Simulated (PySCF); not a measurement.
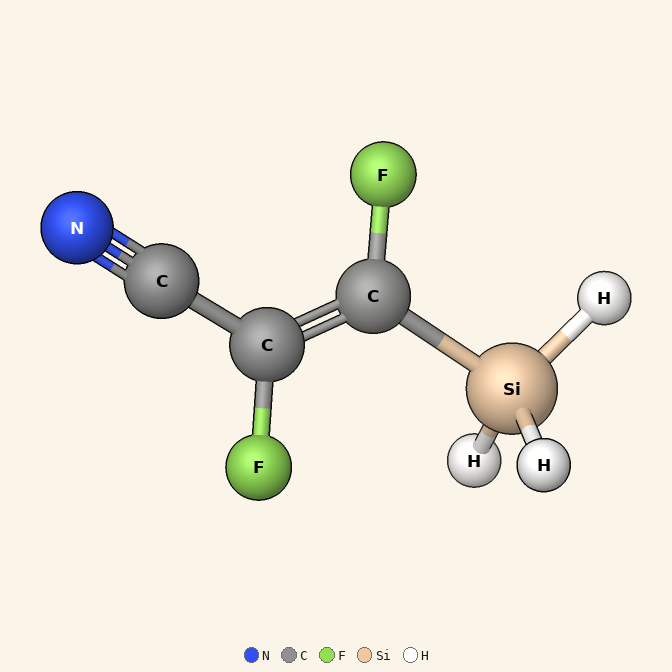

The geometry was computed by an optimisation with GFN2-xTB. No frequency run is at hand to confirm it as a minimum. Level of theory: PBE0/pcSseg-1, gas phase (PySCF 2.14.0).

Computed properties:

The species is C3H3F2NSi (`N#C/C(F)=C(\F)[SiH3]`).
- dipole moment: 4.24 D
- HOMO energy (Kohn–Sham orbital): −8.13 eV
- LUMO energy (Kohn–Sham orbital): −2.01 eV
- HOMO–LUMO gap: 6.12 eV

The geometry is semi-empirical. Around Si such bond lengths and angles can be off by a tenth of an ångström or more and by several degrees, and values that hang on the shape move with them.

Run time: the PBE0/pcSseg-1 NMR shielding run behind this (10 atoms in its input) took 19 s of wall time on one thread of Intel Xeon Platinum 8259CL, with a peak memory of 0.69 GiB. The host was shared, so the time is rough.
